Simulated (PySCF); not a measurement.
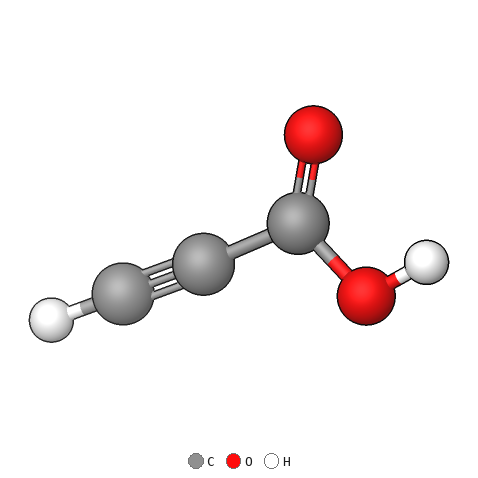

Figure made from data computed with PySCF.

Double and triple bonds are drawn as two and three sticks.

Which formula does it have?

C3H2O2, 7 atoms: 3 carbon, 2 hydrogen and 2 oxygen.

Which point group does it belong to?

Cs.

Time and hardware: the PBE0-D3(BJ)/def2-SVP geometry optimisation behind this (7 atoms in its input) needed 22 s on one thread (processor not recorded).
